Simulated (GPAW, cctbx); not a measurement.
## Bonding in BiPt as X-rays see it

Question: by how much does bonding change the X-ray structure factors of BiPt, how firmly does DFT give the change, and what does a routine refinement make of it?

The structure was built from the NiAs structure type, with a starting volume within about 10 % of a database entry's, and then relaxed; it need not be the stable form. All numbers below are calculated.

## 1. Relax the structure

The density hangs on the geometry, so cell and atoms are relaxed first, with the symmetry held. The cutoff is set higher than for the density because stress converges slowly with plane waves.

Settings: GPAW 26.7.0, PBE, 570 eV, 5×5×3 k-points (along the axes of the calculation cell), Fermi–Dirac width 0.1 eV, BFGS to 0.03 eV/Å.

```text
cell
1.0
     4.079380534    0.000000000    0.000000000
    -2.039690267    3.532847174    0.000000000
     0.000000000    0.000000000    6.204168453
Bi Pt
2 2
Direct
0.000000000 0.000000000 0.000000000
0.000000000 0.000000000 0.500000000
0.333333333 0.666666667 0.250000000
0.666666667 0.333333333 0.750000000
```

```console
$ OMP_NUM_THREADS=1 mpirun -n 4 gpaw python run.py > gpaw.log
```

```text
BFGS:    0      -21.622782        2.856576
BFGS:    1      -21.761219        2.424631
BFGS:    2      -22.056285        1.101996
BFGS:    3      -22.113111        0.535233
...
BFGS:    8      -22.352606        0.205161
BFGS:    9      -22.356194        0.039988
BFGS:   10      -22.356380        0.005661
cell  3.8583 3.8583 7.4200  90.00 90.00 120.00
volume 95.661 A^3, largest force 0.000 eV/A, largest stress 0.04 GPa
```

The cell moved far, while the k-mesh and basis were chosen for the start, so the final shape may be somewhat biased.

After 10 steps the volume has changed by +7.0 % and the energy by -0.734 eV; the largest stress left is 0.04 GPa. It took 2.8 min on 4 cores of Arm Neoverse N1 (shared host), peak memory 1 GiB.

Relaxed structure: P6_3/mmc (no. 194), a = 3.8583 Å, b = 3.8583 Å, c = 7.4200 Å, α = 90.00°, β = 90.00°, γ = 120.00°.

| atom | mult. | x | y | z |
| --- | --- | --- | --- | --- |
| Bi1 | 2 | 0 | 0 | 0 |
| Pt1 | 2 | 1/3 | 2/3 | 1/4 |

## 2. The all-electron density

X-rays see the whole electron density, so the PAW density is rebuilt with its core regions. Subtracting spherical free atoms from the same code cancels the cores and leaves the deformation density Δρ, the part due to bonding.

Settings: PBE, 450 eV, 7×7×3 k-points (along the axes of the calculation cell), Fermi–Dirac width 0.1 eV; primitive cell of 4 atoms.

```console
$ OMP_NUM_THREADS=1 mpirun -n 4 gpaw python run.py > gpaw.log
```

```text
|iter:   1|       0s |  -22.560809 | +0.07 |       |
|iter:   2|       1s |  -22.558379 | -2.27 | -1.49 |
|iter:   3|       2s |  -22.431530 | -1.92 | -1.50 |
...
|iter:   8|       9s |  -22.369410c| -6.09 | -4.04c|
|iter:   9|      11s |  -22.369409c| -7.25 | -4.54c|
|iter:  10|      11s |  -22.369409c| -8.04c| -5.31c|
```

```text
grid (40, 40, 80)  electrons 322.000  moved by bonding 0.727 e
deformation density beyond 0.5 A of the nuclei: max 0.051, min -0.166 e/A^3
atom        x       y       z   Voronoi charge  moment
Bi1    0.0000  0.0000  0.0000      0.169       0.00
Bi2    0.0000  0.0000  0.5000      0.169       0.00
Pt3    0.3333  0.6667  0.2500     -0.169       0.00
Pt4    0.6667  0.3333  0.7500     -0.169       0.00
mean inner potential of superposed free atoms 24.265 V
total magnetic moment 0.000 muB
```

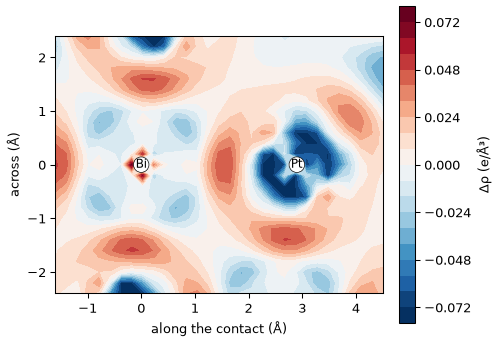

Deformation density in a plane through the shortest contact of the Bi atom at the origin; red gains electrons, blue loses them.

Pt gains most (-0.17 e) and Bi loses most (+0.17 e), as electronegativity suggests. Along the shortest contact from the Bi atom at the map's origin, Bi–Pt at 2.90 Å, Δρ is +0.05 e/Å³ at the midpoint and highest, +0.05, 1.53 Å from Bi (points within 0.5 Å of a nucleus left out): little piles up between the atoms. Point values carry grid noise of about 0.01 e/Å³. The run needed 10 iterations, 22 s.

## 3. Structure factors

The Fourier components of Δρ, added to those of the free atoms, give the static X-ray structure factors; the Mott–Bethe relation turns them into the Fourier components V of the potential that fast electrons feel.

```text
static structure factors of the conventional cell: F in electrons, V (Mott-Bethe) in volts
   h  k  l      d  |F| table  |F| free   |F| DFT   change   |V| free  |V| DFT  change %
   0  0  2  3.7100     8.171     8.204     7.996   -0.208     1.184    1.322     11.6
   1  0  0  3.3414    78.417    78.390    78.301   -0.089     5.141    5.189      0.9
   1  0  1  3.0467   119.855   119.772   119.748   -0.024     6.817    6.828      0.2
   1  0  2  2.4828   206.354   206.260   206.094   -0.166    11.147   11.196      0.4
   1  0  3  1.9880   107.758   107.664   107.420   -0.244     5.195    5.241      0.9
   1  1  0  1.9292   254.244   254.102   253.874   -0.228    12.108   12.148      0.3
   0  0  4  1.8550   251.091   250.943   250.721   -0.221    11.716   11.752      0.3
   1  1  2  1.7116     7.648     7.773     7.998    0.225     0.313    0.281    -10.1
   2  0  0  1.6707    66.288    66.345    66.347    0.002     2.896    2.896     -0.0
   2  0  1  1.6299   100.670   100.544   100.316   -0.228     4.399    4.428      0.7
   1  0  4  1.6218    65.618    65.676    65.761    0.085     2.814    2.803     -0.4
   2  0  2  1.5234   177.391   177.302   177.378    0.076     7.416    7.408     -0.1
   2  0  3  1.3844    94.203    94.105    94.145    0.040     3.765    3.761     -0.1
   1  0  5  1.3563    93.351    93.262    93.311    0.049     3.688    3.683     -0.1
```

The largest X-ray change is -0.24 e on 103, 0.2 % of |F|. For electrons V goes as (Z − F)/g², so a change of F counts against Z − F, which is small at low angle and wherever the atoms' terms cancel: |V| of 002 moves by +11.6 % (1.18 to 1.32 V) against -2.5 % in |F|. The last three rows still change by up to 0.08 e; the table stops while the angles are still low. The tabulated Hartree–Fock atoms differ from the free DFT atoms by up to 0.15 e, so the choice of reference atom matters too.

## 4. How cheap can the run be?

Cutoff and k-mesh: one is changed at a time, to find what the result needs.

| run | ΔF 103 (e) | ΔF 110 (e) | ΔF 201 (e) | q(Pt) (e) | moved (e) | time |
| --- | --- | --- | --- | --- | --- | --- |
| 450 eV 7×7×3 | -0.244 | -0.228 | -0.228 | -0.169 | 0.727 | 22 s |
| 250 eV 7×7×3 | -0.260 | -0.260 | -0.228 | -0.162 | 0.787 | 12 s |
| 350 eV 7×7×3 | -0.247 | -0.238 | -0.229 | -0.173 | 0.736 | 20 s |
| 750 eV 7×7×3 | -0.243 | -0.228 | -0.231 | -0.172 | 0.769 | 37 s |
| 450 eV 2×2×1 | -0.273 | -0.142 | -0.215 | -0.239 | 0.795 | 10 s |
| 450 eV 4×4×2 | -0.245 | -0.273 | -0.254 | -0.179 | 0.778 | 14 s |

Within 0.01 e of the base on all three: 350 eV 7×7×3 and 750 eV 7×7×3. The largest error, 0.086 e, comes with 450 eV 2×2×1. Times are from shared hosts.

## 5. What a spherical-atom refinement makes of it

Routine crystallography fits spherical atoms. To see the bias, intensities are simulated from tabulated atoms plus the DFT change ΔF, so that bonding alone can misfit (5898 reflections of the full sphere, merged to the counts below, to 0.4 Å, 1.5 % proportional noise plus counting noise, assumed isotropic U as listed, Δρ smeared by the mean U) and refined with cctbx over different ranges.

| range | data | R1 | GooF | U Bi1 (true 0.0061) | U Pt1 (true 0.0063) | largest shift (Å) | Δρ max, min (e/Å³) |
| --- | --- | --- | --- | --- | --- | --- | --- |
| all data | 340 | 0.0032 | 0.98 | 0.0061 | 0.0063 | 0.0000 | 0.56, -0.48 |
| low resolution, d > 0.84 | 45 | 0.0030 | 1.20 | 0.0060 | 0.0062 | 0.0000 | 0.35, -0.39 |
| high order, d < 0.75 | 278 | 0.0034 | 0.95 | 0.0061 | 0.0063 | 0.0000 | 0.50, -0.32 |
| occupancies free, d > 0.7 | 74 | 0.0028 | 1.08 | 0.0061 | 0.0063 | 0.0000 | 0.34, -0.35 |

With all data GooF is 0.98, so at this noise the bonding hardly shows; the top residual peak, near noise level, lies 0.55 Å from Bi and 2.58 Å from Pt. No U is off by more than 3 s.u. at low resolution. Symmetry fixes every coordinate, so the shifts are zero by construction. With Bi1 held at 1 and the scale free, the other occupancies refine to Pt1 1.001(0.001), within three s.u. of full.

## 6. Answer

Bonding moves 0.73 e in the primitive cell of BiPt and changes the structure factors of the conventional cell in the table above by at most 0.24 e (103, 0.2 %), and among reflections above 2 % of the strongest by up to 2.9 % (112). The shortest bond, Bi–Pt, has Δρ = +0.05 e/Å³ at its midpoint. Within 0.01 e of the base on all three: 350 eV 7×7×3 and 750 eV 7×7×3. The largest error, 0.086 e, comes with 450 eV 2×2×1. With all data GooF is 0.98, so at this noise the bonding hardly shows. Limits: static density, frozen cores, no spin–orbit coupling.

[Outputs are excerpts: Python notices, other lines and further rows are left out; steps that failed or that the build refused (PBEsol, TPSS) are not shown.]

[Logs are printed without paths, hosts, clocks, repeated set-up lines and the standing remarks that a program may print on its own settings, such as how far it seeks lower states.]
